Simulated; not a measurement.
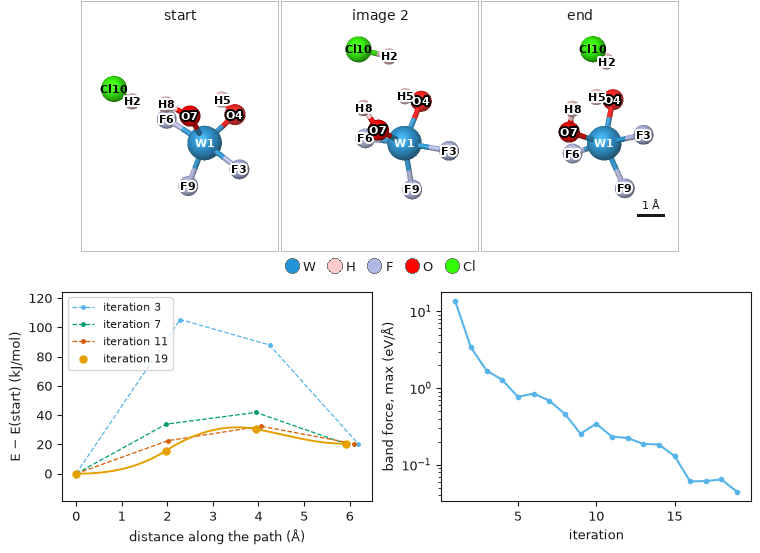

A search for the minimum-energy path of WH$_{3}$O$_{2}$ClF$_{3}$ (multiplicity 2) by the nudged elastic band. Images are numbered from 0 (start) to 3 (end). The plot follows the band through its iterations. The picture is a ball-and-stick view, seen from a free direction.

These are results of UKS PBE/def2-SVP, not measurements. Settings: 2 movable images; no climbing image; force threshold 0.05 eV/Å; iteration limit 60; starting path through a guess of the saddle point.

Did the band converge, and can the barrier be trusted?

Answer. The run is converged, with reservations. The band converged in 19 iterations. The largest component of the band force went from 14 to 0.044 eV/Å. No image climbed, so unless symmetry puts the highest image on the saddle point, the true maximum along this path can be higher. So few images resolve the path coarsely. The first iteration put the highest image at 569.5 kJ/mol. Forward barrier 30.5 kJ/mol, backward barrier 10.0 kJ/mol, with image 2 at the top; the reaction energy is +20.6 kJ/mol.

Timing: the PBE/def2-SVP path search behind this (10 atoms in its input) took 4.5 min of wall time on 4 threads of Arm Neoverse N1, with a peak memory of 0.28 GiB. The host was shared, so the time is rough. The program was a development build.
